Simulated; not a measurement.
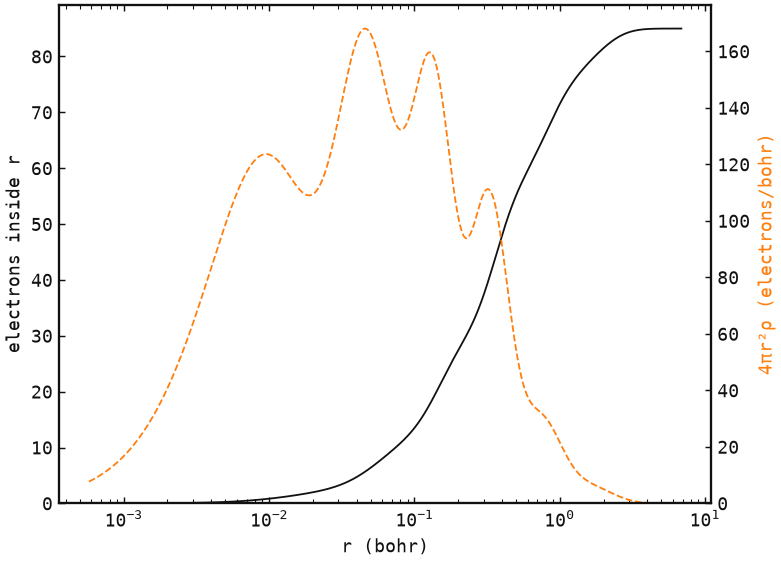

The francium ion Fr²⁺ in the configuration [Xe] 4f14 5d10 6s2 6p5 (high spin). Computed with the in-house radial solver: scalar-relativistic Kohn-Sham, PBEsol, spin-polarised, spherical densities, point nucleus.

The plot shows the number of electrons inside radius r (solid) and the radial density 4πr²ρ (dashed).

**Read the plot.**

The count levels off at 85 electrons. Half of them lie within 0.346 bohr, 90 % within 1.32 bohr and 99 % within 2.85 bohr. The radial density has minima at 0.0189, 0.0809 and 0.227 bohr, where the count stands at 1.9, 10.9 and 30.0; these part the shells that the density resolves.

Timing: the run behind this took 0.41 s of wall time on one thread (processor not recorded).
